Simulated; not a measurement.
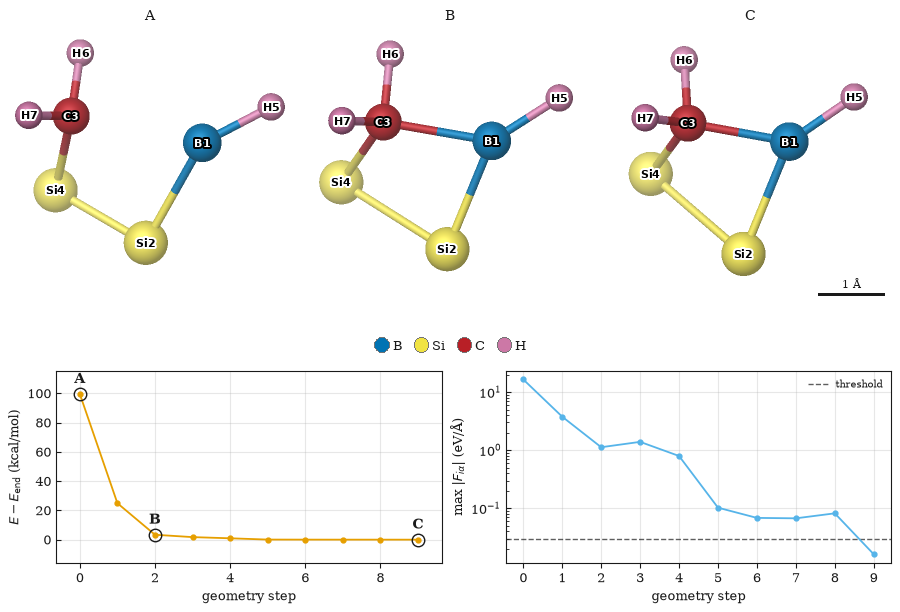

Frames of a relaxation of CH3BSi2, marked on the history of the run. A ball-and-stick model, seen at a tilt.



Theory: RKS PBE-D4/def2-SVP.

The input:
```yaml
crystal:
  periodic: [false, false, false]
  atoms:
    - {symbol: B, position_ang: [-0.318583, -0.211044, -1.233361]}
    - {symbol: Si, position_ang: [-0.116221, -1.772807, -0.110130]}
    - {symbol: C, position_ang: [0.450641, 0.427732, 0.548638]}
    - {symbol: Si, position_ang: [-0.326276, -1.030298, 1.475252]}
    - {symbol: H, position_ang: [-0.989831, 0.168717, -2.134876]}
    - {symbol: H, position_ang: [-0.256123, 1.210425, 0.655764]}
    - {symbol: H, position_ang: [1.447562, 0.756367, 0.696114]}
basis:
  gaussian: {orbitals: def2-SVP}
hamiltonian: {xc: pbe, dispersion: d4}
relax: {f_tol: 0.03, max_steps: 250}
```

Launched with:
```bash
dft run in.yaml --threads 2 --pin off --events-out ev --progress --plain --max-ram 4352MiB
```

What happens along the run?

Answer. Over 9 geometry steps the energy falls by 99.6 kcal/mol. Largest force component: 16 eV/Å at the start, 0.016 eV/Å at the end. The largest move after the best rigid fit is that of Si4, 0.37 Å. By element the largest moves are Si 0.37 Å, H 0.31 Å, C 0.28 Å, B 0.21 Å. Among the contacts that change: Si2–Si4 1.763 → 2.251 Å, B1–C3 2.043 → 1.572 Å, C3–Si4 1.894 → 2.053 Å, C3–H6 1.060 → 1.132 Å. New bonds form, among them: B1–C3 (2.04 → 1.57 Å). Bond angles that change, for instance: Si4–C3–H6 104.2° → 81.5°, Si2–Si4–C3 80.5° → 62.5°, B1–Si2–Si4 99.8° → 83.9°. Cost: 16 s on 2 threads of Arm Neoverse V1 (shared host). From step 0 to 2: Si4 moves most (0.32 Å), energy −96.2 kcal/mol. From step 2 to 9: Si4 moves most (0.19 Å), energy −3.37 kcal/mol.

```tsv
step	E − E(0), kcal/mol	largest force component, eV/Å
0	0.00	16.4891
1	-74.63	3.7654
2	-96.19	1.1229
3	-97.81	1.3891
4	-98.61	0.7932
5	-99.49	0.1021
6	-99.53	0.0681
7	-99.54	0.0669
8	-99.55	0.0816
9	-99.56	0.0161
```
